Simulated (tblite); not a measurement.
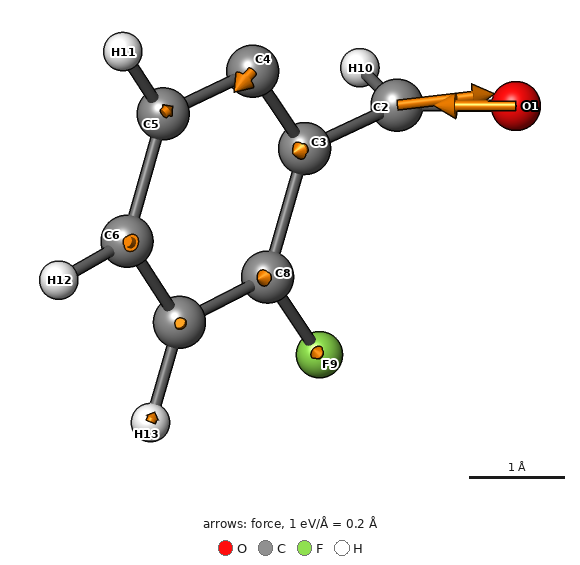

Starting geometry of C₇H₄FO (multiplicity 2) with the computed forces as orange arrows. Style: ball-and-stick. Shown from a free direction.

Theory: GFN2-xTB geometry optimisation, gas phase in tblite. 

Q: What follows when this structure is relaxed?

A: It isn't relaxed: the largest force vector, on a C atom, is 5.25 eV/Å. The final displacements have little in common with the starting forces (cosine between the two patterns 0.27). An H atom moves most after the best rigid fit: 1.37 Å. Largest moves by element: H 1.37 Å, O 1.33 Å, F 0.22 Å, C 0.15 Å. Some distances before and after: C–O 1.266 → 1.200 Å, C–C 1.394 → 1.360 Å, C–C 1.443 → 1.476 Å, C–H 1.099 → 1.079 Å. Bond angles that change, for instance: C–C–H 116.9° → 113.3°, C–C–C 122.9° → 126.3°, C–C–C 118.3° → 115.1°. Among other motions, torsion angles change about C–C by about 90°. The energy falls by 45.9 kJ/mol in 91 geometry steps. Cost: 0.5 s on 1 thread of Arm Neoverse V1 (shared host).
